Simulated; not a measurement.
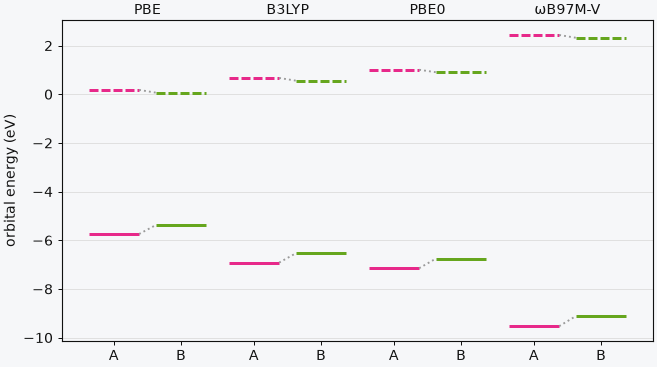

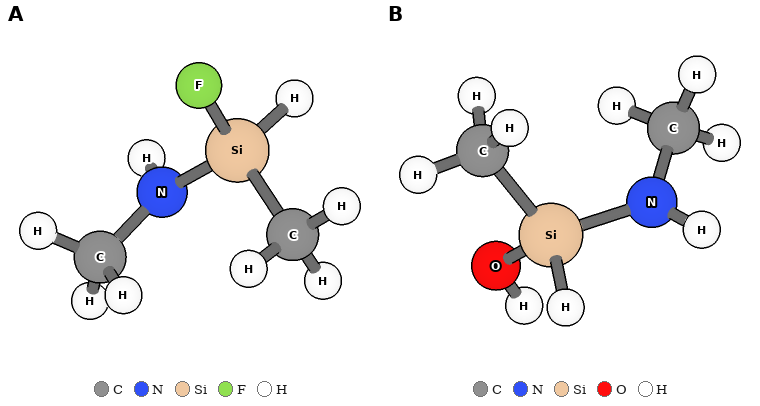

One change: A, C₂H₈FNSi (SMILES CN[Si@H](C)F), becomes B, C₂H₉NOSi (SMILES CN[Si@@H](C)O). F on Si is replaced by OH. HOMO (solid) and LUMO (dashed) computed in def2-TZVPP at PBE0-D4/def2-TZVP geometries, both minima by their frequencies, gas phase. Empty levels above zero depend strongly on the basis.

> What does the change do to HOMO and LUMO?

PBE: the HOMO rises by 0.37 eV, the LUMO falls by 0.11 eV, and the separation goes from 5.92 to 5.44 eV. B3LYP: the HOMO rises by 0.38 eV, the LUMO falls by 0.11 eV, and the separation goes from 7.59 to 7.09 eV. PBE0: the HOMO rises by 0.40 eV, the LUMO falls by 0.10 eV, and the separation goes from 8.16 to 7.66 eV. ωB97M-V: the HOMO rises by 0.42 eV, the LUMO falls by 0.12 eV, and the separation goes from 11.97 to 11.43 eV.

> Do the functionals agree on the effect?

They agree on the direction for both levels; the HOMO shift lies between 0.37 and 0.42 eV and the LUMO shift between −0.12 and −0.10 eV, while the separations themselves differ by up to 6.0 eV between functionals.

Known limits of this run: one conformer of each flexible molecule.
